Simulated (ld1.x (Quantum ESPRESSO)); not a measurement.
**Pseudopotential generation for arsenic: PAW, PBEsol**

Aim: build the potential from the settings below, then test how well it stands in for the atom: other configurations, scattering, ghost states and the plane-wave cutoff that it needs.

Program: ld1.x (Quantum ESPRESSO) 7.5. Reference atom: PBEsol, scalar-relativistic, spherical and spin-unpolarised. All values are calculated.

### Step 1. The design

Typed settings, in words:

```json
{"element": "arsenic (As, Z = 33)", "type": "PAW", "frozen core": "[Ar]", "valence charge": "15", "reference configuration": "3d10 4s2 4p1.5 (charge +1.5)", "partial waves": "4s (bound): rcut 1.45, rcutus 1.60 bohr; 4s channel at -1.45 Ry: rcut 1.45, rcutus 1.60 bohr; 4p (bound): rcut 1.15, rcutus 1.40 bohr; 4p channel at 0.9 Ry: rcut 1.15, rcutus 1.40 bohr; 3d (bound): rcut 1.00, rcutus 1.10 bohr; 3d channel at -2.75 Ry: rcut 1.00, rcutus 1.10 bohr", "local potential": "all-electron potential smoothed inside 1.15 bohr (lloc = -2)", "core correction": "Bessel-smoothed model core inside 0.95 bohr", "augmentation charge": "PSQ, inside the norm-conserving radii"}
```

An earlier all-electron run gives the scale for the radii.

All-electron outer shells of the reference configuration (PBEsol, scalar-relativistic, ld1.x):

| shell | level (eV) | outermost node (bohr) | outermost maximum (bohr) |
| --- | --- | --- | --- |
| 3p | -148.85 | 0.22 | 0.52 |
| 3d | -55.98 | – | 0.47 |
| 4s | -28.31 | 0.73 | 1.57 |
| 4p | -17.90 | 0.77 | 1.85 |
| 4f | -2.19 | – | 7.89 |

### Step 2. Generating the potential

As.in reads:

```
 &input
   title='As', zed=33., rel=1, dft='PBESOL', iswitch=3,
   config='[Ar] 3d10 4s2 4p1.5',
   nld=3, rlderiv=1.75, eminld=-6.0, emaxld=5.0, deld=0.02
 /
 &inputp
   pseudotype=3, lpaw=.true., tm=.true., lloc=-2, rcloc=1.15,
   nlcc=.true., new_core_ps=.true., rcore=0.95,
   which_augfun='PSQ', rmatch_augfun_nc=.true.,
   file_pseudopw='As.UPF', file_wfcaegen='ae.wfc', file_wfcncgen='nc.wfc', file_beta='beta', file_chi='chi', file_wfcusgen='us.wfc'
 /
6
4S  1  0   2.00   0.00  1.45  1.60  0.0
4S  1  0   0.00  -1.45  1.45  1.60  0.0
4P  2  1   1.50   0.00  1.15  1.40  0.0
4P  2  1   0.00   0.90  1.15  1.40  0.0
3D  3  2  10.00   0.00  1.00  1.10  0.0
3D  3  2   0.00  -2.75  1.00  1.10  0.0
 &test
   configts(1)='3d10 4s2 4p1.5'
 /
```

Command:

```
$ ld1.x < As.in > As.out
```

Output in As.out (without the banner and most projector matrices):

```text
     Program LD1 v.7.5
     --------------------------- All-electron run ----------------------------

     As
     scalar relativistic calculation

     atomic number is 33.00
     dft =PBESOL   lsd =0 sic =0 latt =0  beta=0.20 tr2=1.0E-14
     Exchange-correlation= PBESOL
                           (   1   4  10   8   0   0   0)
     mesh =1209 r(mesh) =  99.83237 a.u. xmin = -7.00 dx = 0.01250
     1 Ry =  13.60569312 eV, c = 137.03599908

     n l     nl                  e(Ry)          e(Ha)          e(eV)
     1 0     1S 1( 2.00)      -861.8190      -430.9095    -11725.6446
     2 0     2S 1( 2.00)      -110.3216       -55.1608     -1501.0018
     2 1     2P 1( 6.00)       -96.9047       -48.4524     -1318.4560
     3 0     3S 1( 2.00)       -15.0885        -7.5442      -205.2895
     3 1     3P 1( 6.00)       -10.9401        -5.4700      -148.8476
     3 2     3D 1(10.00)        -4.1148        -2.0574       -55.9850
     4 0     4S 1( 2.00)        -2.0806        -1.0403       -28.3086
     4 1     4P 1( 1.50)        -1.3158        -0.6579       -17.9027

     final scf error:  4.2E-15 reached in  34 iterations

     Etot =   -4517.168608 Ry,   -2258.584304 Ha,  -61459.209868 eV

     Ekin =    4603.799959 Ry,    2301.899979 Ha,   62637.889442 eV
     Encl =  -10857.050783 Ry,   -5428.525391 Ha, -147717.701172 eV
     Eh   =    1899.232875 Ry,     949.616438 Ha,   25840.379669 eV
     Exc  =    -163.150660 Ry,     -81.575330 Ha,   -2219.777807 eV

     normalization and overlap integrals

     s(1S/1S) =  1.000000  <r> =   0.0455  <r2> =    0.0028  r(max) =   0.0299
     s(2S/2S) =  1.000000  <r> =   0.2029  <r2> =    0.0485  r(max) =   0.1701
     s(2P/2P) =  1.000000  <r> =   0.1773  <r2> =    0.0385  r(max) =   0.1358
     s(3S/3S) =  1.000000  <r> =   0.5987  <r2> =    0.4132  r(max) =   0.5239
     s(3P/3P) =  1.000000  <r> =   0.6174  <r2> =    0.4480  r(max) =   0.5239
     s(3D/3D) =  1.000000  <r> =   0.6766  <r2> =    0.5780  r(max) =   0.4740
     s(4S/4S) =  1.000000  <r> =   1.8397  <r2> =    3.8573  r(max) =   1.5738
     s(4P/4P) =  1.000000  <r> =   2.2157  <r2> =    5.6498  r(max) =   1.8515

     ------------------------ End of All-electron run ------------------------

     --------------------- Generating PAW atomic setup --------------------

      Generating local potential from pseudized AE potential:
      Matching radius rcloc =   1.1500
      Enforcing V''(0)=0 (lloc=-2)

      Local pseudo, rcloc= 1.137 Estimated cut-off energy=    24.33 Ry

      Computing core charge for nlcc:

       r > 0.95 : true rho core
      Core charge pseudized with two Bessel functions
      Integrated core pseudo-charge :   8.59
      Wfc-us  4S rcutus= 1.614  Estimated cut-off energy=    17.19 Ry
      Wfc-us  4S rcutus= 1.614  Estimated cut-off energy=    18.15 Ry
      Wfc-us  4P rcutus= 1.389  Estimated cut-off energy=    36.20 Ry
      Wfc-us  4P rcutus= 1.389  Estimated cut-off energy=    38.83 Ry
      Wfc-us  3D rcutus= 1.109  Estimated cut-off energy=    96.14 Ry
      Wfc-us  3D rcutus= 1.109  Estimated cut-off energy=   121.73 Ry

     Required augmentation: PSQ   radius:    1.600000

     Q pseudized with Bessel functions
     Expected ecutrho=     442.7139 due to l1=  2   l2=  2

     Estimated PAW energy = -351.999655 Ryd

     The PAW screened D coefficients
     2.10299     1.74643     0.00000     0.00000     0.00000     0.00000
     1.74643     1.45076     0.00000     0.00000     0.00000     0.00000
     0.00000     0.00000     0.34739     0.56905     0.00000     0.00000
     0.00000     0.00000     0.56905     0.90511     0.00000     0.00000
     0.00000     0.00000     0.00000     0.00000    -6.38672    -3.45670
     0.00000     0.00000     0.00000     0.00000    -3.45670    -1.88748

     The PAW descreened D coefficients (US)
     1.18409     0.93223     0.00000     0.00000     0.00000     0.00000
     0.93223     0.73389     0.00000     0.00000     0.00000     0.00000
     0.00000     0.00000     0.79837     1.09977     0.00000     0.00000
     0.00000     0.00000     1.09977     1.50585     0.00000     0.00000
     0.00000     0.00000     0.00000     0.00000     0.44667     0.73320
     0.00000     0.00000     0.00000     0.00000     0.73320     0.52951

     ------------------- End of pseudopotential generation -------------------

     [... the all-electron block is printed once more ...]


     Computing logarithmic derivative in   1.75026
     Computing logarithmic derivative in   1.75026
     Computing the partial wave expansion
     R is outside the sphere for l=    0 j= 0.00
     R is outside the sphere for l=    0 j= 0.00
     R is outside the sphere for l=    1 j= 0.00
     R is outside the sphere for l=    1 j= 0.00
     R is outside the sphere for l=    2 j= 0.00
     R is outside the sphere for l=    2 j= 0.00

     ---------------------- Testing the pseudopotential ----------------------

     As
     scalar relativistic calculation

     atomic number is 33.00   valence charge is 15.00
     dft = SLA  PW   PSX  PSC   lsd =0 sic =0 latt =0  beta=0.20 tr2=1.0E-14
     mesh =1209 r(mesh) =  99.83237 xmin = -7.00 dx = 0.01250

     n l     nl             e AE (Ry)        e PS (Ry)    De AE-PS (Ry)
     3 2     3D   1(10.00)       -4.11482       -4.11486        0.00003
     1 0     4S   1( 2.00)       -2.08064       -2.08066        0.00001
     2 1     4P   1( 1.50)       -1.31582       -1.31582       -0.00000

     eps = 6.5E-15  iter =  5

     Etot =   -4517.168608 Ry,   -2258.584304 Ha,  -61459.209868 eV
     Etotps =  -351.999755 Ry,    -175.999878 Ha,   -4789.200646 eV

     Ekin =     362.152690 Ry,     181.076345 Ha,    4927.338358 eV
     Encl =    -733.798678 Ry,    -366.899339 Ha,   -9983.839622 eV
     Ehrt =     182.796840 Ry,      91.398420 Ha,    2487.077715 eV
     Ecxc =    -163.150607 Ry,     -81.575304 Ha,   -2219.777097 eV
     (Ecc =     -20.090635 Ry,     -10.045318 Ha,    -273.347018 eV)

     ---------------------- End of pseudopotential test ----------------------
```

It took 2.1 s on 1 thread of Neoverse-V1, shared host. (Generation and the later configuration tests together.)

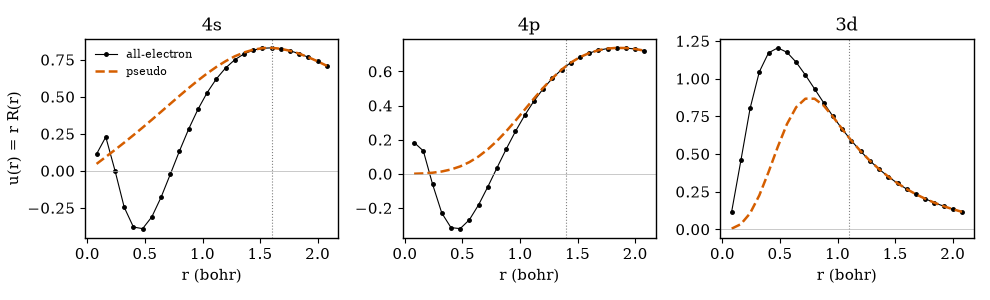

Bound waves of the atom and their pseudo partners (4s, 4p, 3d), with the matching radii dotted. The curves join 26 sampled radii, too few to resolve the innermost nodes.

(Continued in part 2 of 2.)
